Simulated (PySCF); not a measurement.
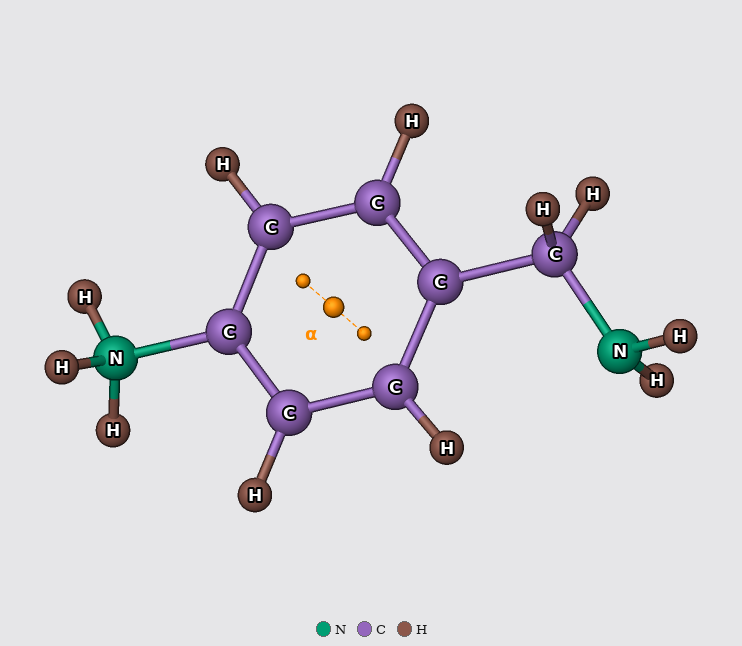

The small points mark where nucleus-independent chemical shifts (NICS) were computed: at the centre of each lettered ring and 1 Å above and below it. The species has charge +1 and is a spin singlet. The computed structure is the end point of a PBE0-D3(BJ)/def2-SVP optimisation. No frequency run is at hand to confirm it as a minimum. Properties computed with GIAO PBE0/pcSseg-1 NMR shielding, non-relativistic, IEF-PCM water (PySCF 2.14.0).

Give NICS(0), NICS(1) and the out-of-plane component NICS(1)zz for each ring (means of the two sides).

```json
{"ring": "α", "members": "C6", "NICS(0)": "−9.2", "NICS(1)": "−11.3", "NICS(1)zz": "−27.7"}
```

Values in ppm.

Question: What do the values say about the ring currents?

Answer: Ring α: diatropic, as in an aromatic ring. NICS is one index among several.

Cost: the PBE0/pcSseg-1 NMR shielding run behind this (20 atoms in its input) needed 29 s on one thread of Arm Neoverse V2, with a peak memory of 1 GiB. The host was shared with other jobs, which can slow a run.
